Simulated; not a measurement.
**Molecular dynamics of Si$_{3}$H$_{10}$ (part 1 of 2)**

The run: molecular dynamics of Si$_{3}$H$_{10}$. Method and program: RKS PBE/6-31G*.

It belongs to a series of runs on one base structure; here: dynamics from the highest image of the converged band. Figures and captions count atoms from 1; the log counts them from 0 in places.

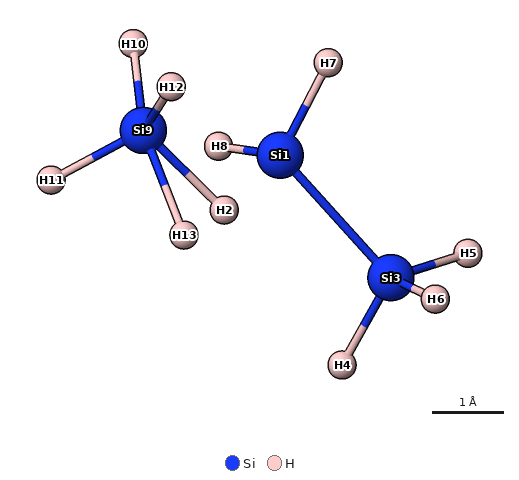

*The structure as given in the input (ball-and-stick view, seen at a tilt; atoms are numbered from 1 in the order of the input).*

Input:
```yaml
crystal:
  periodic: [false, false, false]
  atoms:
    - { symbol: Si, position_ang: [-0.297978, -0.013618, -0.684583] }
    - { symbol: H, position_ang: [-0.501767, 0.0033, 1.190438] }
    - { symbol: Si, position_ang: [2.056814, 0.031176, -0.579354] }
    - { symbol: H, position_ang: [2.564629, -1.295888, -0.094852] }
    - { symbol: H, position_ang: [2.689133, 0.329964, -1.908916] }
    - { symbol: H, position_ang: [2.496863, 1.084299, 0.396478] }
    - { symbol: H, position_ang: [-0.832625, 1.203119, -1.384445] }
    - { symbol: H, position_ang: [-0.792866, -1.24195, -1.393042] }
    - { symbol: Si, position_ang: [-2.138922, -0.024291, 1.278864] }
    - { symbol: H, position_ang: [-2.990749, -0.071372, -0.004834] }
    - { symbol: H, position_ang: [-2.474522, -1.338119, 1.927707] }
    - { symbol: H, position_ang: [-2.525068, 1.306368, 1.863598] }
    - { symbol: H, position_ang: [-0.774042, 0.027015, 2.32264] }
basis:
  gaussian: { orbitals: "6-31G*" }
hamiltonian:
  xc: pbe
md:
  timestep: 0.5
  n_steps: 78
  ensemble: nve
  temperature: 100.0
  initial_velocities: maxwell_boltzmann
  seed: 8087
```

Machine: 1 thread of Arm Neoverse V2, 24 GiB of memory available, shared host.

Run as:
```bash
dft run input.yaml --threads 1 --pin off --max-ram 2048MiB --backend cpu --events-out ev --progress --plain --runs-dir out
```

What the program printed:
```
Engine: dft, aarch64-unknown-linux-gnu
Functional definition: PBE
  parameter kappa = 0.804
  parameter beta = 0.06672455060314922
  exchange = pbe_x(kappa = kappa, mu = beta*pi^2/3)
  correlation = pbe_c(beta = beta)
1074 factors; their error is unknown
mean field evaluation 1: about -23776.2406 eV, gradient 1.5e1 eV
mean field evaluation 2: about -23777.1014 eV, gradient 6.7e0 eV
mean field evaluation 4: about -23777.2984 eV, gradient 5.0e-1 eV
mean field evaluation 8: about -23777.1935 eV, gradient 1.0e-1 eV
mean field -23777.19353817 eV, -873.7957457673 hartree, gradient 3.1e-5 eV, S^2 0.000000; 0 other end points of the search recorded, 0 dependent functions left out
the calculation of the forces begins
reference -23777.19358347 eV, -873.7957474317 hartree; 26, 26 occupied and 51, 51 virtual orbitals, 1074 factors
md step     0: t =     0.00 fs  T =   100.0 K  F+E_penalty+E_count = -23777.19353817 eV  E_kin = 0.142186 eV  conserved = -23777.05135218 eV  (24 SCF iters)
these checks for a lower state are left out or cut short: starts, cluster_reference, orbital_swaps, neighbouring_geometries, increment
1074 factors; their error is unknown
mean field evaluation 16: about -23777.2963 eV, gradient 4.0e-1 eV
mean field -23777.19073737 eV, -873.7956428398 hartree, gradient 7.1e-6 eV, S^2 0.000000; 0 other end points of the search recorded, 0 dependent functions left out
the calculation of the forces begins
reference -23777.19078267 eV, -873.7956445043 hartree; 26, 26 occupied and 51, 51 virtual orbitals, 1074 factors
md step     1: t =     0.50 fs  T =    98.1 K  F+E_penalty+E_count = -23777.19073737 eV  E_kin = 0.139416 eV  conserved = -23777.05132120 eV  (28 SCF iters)
[... from here on the SCF iterations and repeated set-up lines of each step are left out, up to the last step ...]
md step     2: t =     1.00 fs  T =    92.3 K  F+E_penalty+E_count = -23777.18245877 eV  E_kin = 0.131213 eV  conserved = -23777.05124587 eV  (28 SCF iters)
md step     3: t =     1.50 fs  T =    83.5 K  F+E_penalty+E_count = -23777.16987161 eV  E_kin = 0.118733 eV  conserved = -23777.05113843 eV  (28 SCF iters)
md step     4: t =     2.00 fs  T =    72.9 K  F+E_penalty+E_count = -23777.15466218 eV  E_kin = 0.103648 eV  conserved = -23777.05101440 eV  (23 SCF iters)
md step     5: t =     2.50 fs  T =    61.8 K  F+E_penalty+E_count = -23777.13878596 eV  E_kin = 0.087895 eV  conserved = -23777.05089092 eV  (23 SCF iters)
md step     6: t =     3.00 fs  T =    51.6 K  F+E_penalty+E_count = -23777.12419549 eV  E_kin = 0.073411 eV  conserved = -23777.05078432 eV  (23 SCF iters)
md step     7: t =     3.50 fs  T =    43.5 K  F+E_penalty+E_count = -23777.11257964 eV  E_kin = 0.061872 eV  conserved = -23777.05070762 eV  (23 SCF iters)
md step     8: t =     4.00 fs  T =    38.3 K  F+E_penalty+E_count = -23777.10515133 eV  E_kin = 0.054481 eV  conserved = -23777.05066995 eV  (23 SCF iters)
md step     9: t =     4.50 fs  T =    36.5 K  F+E_penalty+E_count = -23777.10250949 eV  E_kin = 0.051836 eV  conserved = -23777.05067352 eV  (22 SCF iters)
md step    10: t =     5.00 fs  T =    37.9 K  F+E_penalty+E_count = -23777.10460042 eV  E_kin = 0.053886 eV  conserved = -23777.05071448 eV  (22 SCF iters)
md step    11: t =     5.50 fs  T =    42.2 K  F+E_penalty+E_count = -23777.11077806 eV  E_kin = 0.059994 eV  conserved = -23777.05078383 eV  (22 SCF iters)
md step    12: t =     6.00 fs  T =    48.6 K  F+E_penalty+E_count = -23777.11995072 eV  E_kin = 0.069083 eV  conserved = -23777.05086787 eV  (22 SCF iters)
md step    13: t =     6.50 fs  T =    56.2 K  F+E_penalty+E_count = -23777.13079405 eV  E_kin = 0.079843 eV  conserved = -23777.05095136 eV  (28 SCF iters)
md step    14: t =     7.00 fs  T =    64.0 K  F+E_penalty+E_count = -23777.14199710 eV  E_kin = 0.090979 eV  conserved = -23777.05101836 eV  (28 SCF iters)
md step    15: t =     7.50 fs  T =    71.4 K  F+E_penalty+E_count = -23777.15251779 eV  E_kin = 0.101463 eV  conserved = -23777.05105469 eV  (28 SCF iters)
md step    16: t =     8.00 fs  T =    77.9 K  F+E_penalty+E_count = -23777.16181763 eV  E_kin = 0.110770 eV  conserved = -23777.05104789 eV  (28 SCF iters)
md step    17: t =     8.50 fs  T =    83.7 K  F+E_penalty+E_count = -23777.17005654 eV  E_kin = 0.119066 eV  conserved = -23777.05099036 eV  (28 SCF iters)
md step    18: t =     9.00 fs  T =    89.6 K  F+E_penalty+E_count = -23777.17821415 eV  E_kin = 0.127333 eV  conserved = -23777.05088097 eV  (28 SCF iters)
md step    19: t =     9.50 fs  T =    96.6 K  F+E_penalty+E_count = -23777.18810806 eV  E_kin = 0.137381 eV  conserved = -23777.05072721 eV  (25 SCF iters)
md step    20: t =    10.00 fs  T =   106.7 K  F+E_penalty+E_count = -23777.20227597 eV  E_kin = 0.151729 eV  conserved = -23777.05054670 eV  (28 SCF iters)
md step    21: t =    10.50 fs  T =   121.9 K  F+E_penalty+E_count = -23777.22370130 eV  E_kin = 0.173333 eV  conserved = -23777.05036865 eV  (27 SCF iters)
md step    22: t =    11.00 fs  T =   144.3 K  F+E_penalty+E_count = -23777.25537805 eV  E_kin = 0.205148 eV  conserved = -23777.05023049 eV  (27 SCF iters)
md step    23: t =    11.50 fs  T =   175.5 K  F+E_penalty+E_count = -23777.29975011 eV  E_kin = 0.249576 eV  conserved = -23777.05017448 eV  (27 SCF iters)
md step    24: t =    12.00 fs  T =   216.5 K  F+E_penalty+E_count = -23777.35808036 eV  E_kin = 0.307836 eV  conserved = -23777.05024440 eV  (26 SCF iters)
md step    25: t =    12.50 fs  T =   266.8 K  F+E_penalty+E_count = -23777.42981949 eV  E_kin = 0.379341 eV  conserved = -23777.05047887 eV  (26 SCF iters)
md step    26: t =    13.00 fs  T =   324.3 K  F+E_penalty+E_count = -23777.51206424 eV  E_kin = 0.461161 eV  conserved = -23777.05090372 eV  (26 SCF iters)
md step    27: t =    13.50 fs  T =   385.2 K  F+E_penalty+E_count = -23777.59922435 eV  E_kin = 0.547704 eV  conserved = -23777.05151994 eV  (26 SCF iters)
md step    28: t =    14.00 fs  T =   443.7 K  F+E_penalty+E_count = -23777.68308972 eV  E_kin = 0.630810 eV  conserved = -23777.05228020 eV  (23 SCF iters)
md step    29: t =    14.50 fs  T =   492.7 K  F+E_penalty+E_count = -23777.75361419 eV  E_kin = 0.700547 eV  conserved = -23777.05306713 eV  (23 SCF iters)
md step    30: t =    15.00 fs  T =   525.4 K  F+E_penalty+E_count = -23777.80076099 eV  E_kin = 0.747084 eV  conserved = -23777.05367704 eV  (23 SCF iters)
md step    31: t =    15.50 fs  T =   537.1 K  F+E_penalty+E_count = -23777.81756738 eV  E_kin = 0.763716 eV  conserved = -23777.05385159 eV  (22 SCF iters)
md step    32: t =    16.00 fs  T =   527.9 K  F+E_penalty+E_count = -23777.80391423 eV  E_kin = 0.750540 eV  conserved = -23777.05337449 eV  (22 SCF iters)
md step    33: t =    16.50 fs  T =   504.4 K  F+E_penalty+E_count = -23777.76946169 eV  E_kin = 0.717219 eV  conserved = -23777.05224286 eV  (22 SCF iters)
md step    34: t =    17.00 fs  T =   480.0 K  F+E_penalty+E_count = -23777.73326743 eV  E_kin = 0.682461 eV  conserved = -23777.05080677 eV  (22 SCF iters)
md step    35: t =    17.50 fs  T =   470.2 K  F+E_penalty+E_count = -23777.71825702 eV  E_kin = 0.668568 eV  conserved = -23777.04968896 eV  (22 SCF iters)
md step    36: t =    18.00 fs  T =   487.0 K  F+E_penalty+E_count = -23777.74191924 eV  E_kin = 0.692489 eV  conserved = -23777.04943062 eV  (22 SCF iters)
md step    37: t =    18.50 fs  T =   533.3 K  F+E_penalty+E_count = -23777.80839087 eV  E_kin = 0.758283 eV  conserved = -23777.05010811 eV  (22 SCF iters)
md step    38: t =    19.00 fs  T =   602.0 K  F+E_penalty+E_count = -23777.90730087 eV  E_kin = 0.855998 eV  conserved = -23777.05130302 eV  (22 SCF iters)
md step    39: t =    19.50 fs  T =   680.4 K  F+E_penalty+E_count = -23778.01985031 eV  E_kin = 0.967410 eV  conserved = -23777.05244068 eV  (22 SCF iters)
md step    40: t =    20.00 fs  T =   755.5 K  F+E_penalty+E_count = -23778.12738684 eV  E_kin = 1.074236 eV  conserved = -23777.05315132 eV  (24 SCF iters)
md step    41: t =    20.50 fs  T =   818.6 K  F+E_penalty+E_count = -23778.21725626 eV  E_kin = 1.163882 eV  conserved = -23777.05337389 eV  (22 SCF iters)
md step    42: t =    21.00 fs  T =   865.7 K  F+E_penalty+E_count = -23778.28417355 eV  E_kin = 1.230930 eV  conserved = -23777.05324345 eV  (22 SCF iters)
md step    43: t =    21.50 fs  T =   897.1 K  F+E_penalty+E_count = -23778.32853200 eV  E_kin = 1.275594 eV  conserved = -23777.05293806 eV  (22 SCF iters)
md step    44: t =    22.00 fs  T =   915.2 K  F+E_penalty+E_count = -23778.35384362 eV  E_kin = 1.301250 eV  conserved = -23777.05259322 eV  (22 SCF iters)
md step    45: t =    22.50 fs  T =   923.0 K  F+E_penalty+E_count = -23778.36465987 eV  E_kin = 1.312379 eV  conserved = -23777.05228127 eV  (23 SCF iters)
md step    46: t =    23.00 fs  T =   923.7 K  F+E_penalty+E_count = -23778.36537580 eV  E_kin = 1.313352 eV  conserved = -23777.05202338 eV  (23 SCF iters)
md step    47: t =    23.50 fs  T =   919.9 K  F+E_penalty+E_count = -23778.35979261 eV  E_kin = 1.307980 eV  conserved = -23777.05181300 eV  (23 SCF iters)
md step    48: t =    24.00 fs  T =   913.9 K  F+E_penalty+E_count = -23778.35112828 eV  E_kin = 1.299496 eV  conserved = -23777.05163203 eV  (23 SCF iters)
md step    49: t =    24.50 fs  T =   907.8 K  F+E_penalty+E_count = -23778.34221073 eV  E_kin = 1.290746 eV  conserved = -23777.05146458 eV  (23 SCF iters)
md step    50: t =    25.00 fs  T =   903.3 K  F+E_penalty+E_count = -23778.33566458 eV  E_kin = 1.284359 eV  conserved = -23777.05130511 eV  (23 SCF iters)
md step    51: t =    25.50 fs  T =   902.2 K  F+E_penalty+E_count = -23778.33398012 eV  E_kin = 1.282823 eV  conserved = -23777.05115753 eV  (22 SCF iters)
md step    52: t =    26.00 fs  T =   906.1 K  F+E_penalty+E_count = -23778.33942945 eV  E_kin = 1.288392 eV  conserved = -23777.05103776 eV  (23 SCF iters)
md step    53: t =    26.50 fs  T =   916.3 K  F+E_penalty+E_count = -23778.35381969 eV  E_kin = 1.302849 eV  conserved = -23777.05097026 eV  (22 SCF iters)
md step    54: t =    27.00 fs  T =   933.4 K  F+E_penalty+E_count = -23778.37812501 eV  E_kin = 1.327142 eV  conserved = -23777.05098320 eV  (23 SCF iters)
md step    55: t =    27.50 fs  T =   957.2 K  F+E_penalty+E_count = -23778.41207003 eV  E_kin = 1.360969 eV  conserved = -23777.05110061 eV  (22 SCF iters)
md step    56: t =    28.00 fs  T =   986.3 K  F+E_penalty+E_count = -23778.45377604 eV  E_kin = 1.402440 eV  conserved = -23777.05133609 eV  (22 SCF iters)
md step    57: t =    28.50 fs  T =  1018.3 K  F+E_penalty+E_count = -23778.49959278 eV  E_kin = 1.447912 eV  conserved = -23777.05168093 eV  (22 SCF iters)
md step    58: t =    29.00 fs  T =  1049.5 K  F+E_penalty+E_count = -23778.54427017 eV  E_kin = 1.492176 eV  conserved = -23777.05209430 eV  (22 SCF iters)
md step    59: t =    29.50 fs  T =  1075.4 K  F+E_penalty+E_count = -23778.58160309 eV  E_kin = 1.529101 eV  conserved = -23777.05250231 eV  (22 SCF iters)
md step    60: t =    30.00 fs  T =  1092.1 K  F+E_penalty+E_count = -23778.60556285 eV  E_kin = 1.552752 eV  conserved = -23777.05281066 eV  (21 SCF iters)
md step    61: t =    30.50 fs  T =  1096.3 K  F+E_penalty+E_count = -23778.61172543 eV  E_kin = 1.558795 eV  conserved = -23777.05293033 eV  (21 SCF iters)
md step    62: t =    31.00 fs  T =  1087.2 K  F+E_penalty+E_count = -23778.59861230 eV  E_kin = 1.545804 eV  conserved = -23777.05280851 eV  (23 SCF iters)
md step    63: t =    31.50 fs  T =  1066.2 K  F+E_penalty+E_count = -23778.56844163 eV  E_kin = 1.515976 eV  conserved = -23777.05246520 eV  (22 SCF iters)
md step    64: t =    32.00 fs  T =  1037.2 K  F+E_penalty+E_count = -23778.52680463 eV  E_kin = 1.474807 eV  conserved = -23777.05199802 eV  (21 SCF iters)
md step    65: t =    32.50 fs  T =  1005.5 K  F+E_penalty+E_count = -23778.48122042 eV  E_kin = 1.429683 eV  conserved = -23777.05153711 eV  (22 SCF iters)
md step    66: t =    33.00 fs  T =   976.2 K  F+E_penalty+E_count = -23778.43920079 eV  E_kin = 1.388022 eV  conserved = -23777.05117851 eV  (21 SCF iters)
md step    67: t =    33.50 fs  T =   953.6 K  F+E_penalty+E_count = -23778.40678254 eV  E_kin = 1.355842 eV  conserved = -23777.05094077 eV  (22 SCF iters)
md step    68: t =    34.00 fs  T =   940.5 K  F+E_penalty+E_count = -23778.38810056 eV  E_kin = 1.337306 eV  conserved = -23777.05079441 eV  (22 SCF iters)
md step    69: t =    34.50 fs  T =   938.9 K  F+E_penalty+E_count = -23778.38567031 eV  E_kin = 1.334950 eV  conserved = -23777.05072029 eV  (22 SCF iters)
md step    70: t =    35.00 fs  T =   949.3 K  F+E_penalty+E_count = -23778.40057612 eV  E_kin = 1.349833 eV  conserved = -23777.05074300 eV  (24 SCF iters)
md step    71: t =    35.50 fs  T =   971.4 K  F+E_penalty+E_count = -23778.43211540 eV  E_kin = 1.381209 eV  conserved = -23777.05090661 eV  (24 SCF iters)
md step    72: t =    36.00 fs  T =  1002.9 K  F+E_penalty+E_count = -23778.47724077 eV  E_kin = 1.426021 eV  conserved = -23777.05121952 eV  (24 SCF iters)
md step    73: t =    36.50 fs  T =  1040.1 K  F+E_penalty+E_count = -23778.53053425 eV  E_kin = 1.478908 eV  conserved = -23777.05162612 eV  (24 SCF iters)
md step    74: t =    37.00 fs  T =  1078.2 K  F+E_penalty+E_count = -23778.58509873 eV  E_kin = 1.533069 eV  conserved = -23777.05203009 eV  (23 SCF iters)
md step    75: t =    37.50 fs  T =  1112.4 K  F+E_penalty+E_count = -23778.63408046 eV  E_kin = 1.581748 eV  conserved = -23777.05233289 eV  (23 SCF iters)
md step    76: t =    38.00 fs  T =  1139.2 K  F+E_penalty+E_count = -23778.67220113 eV  E_kin = 1.619729 eV  conserved = -23777.05247236 eV  (23 SCF iters)
```

Cost: the PBE/6-31G* dynamics run behind this (13 atoms in its input) needed 3.6 min on one thread of Arm Neoverse V2. The machine was shared, and the program was a development build.
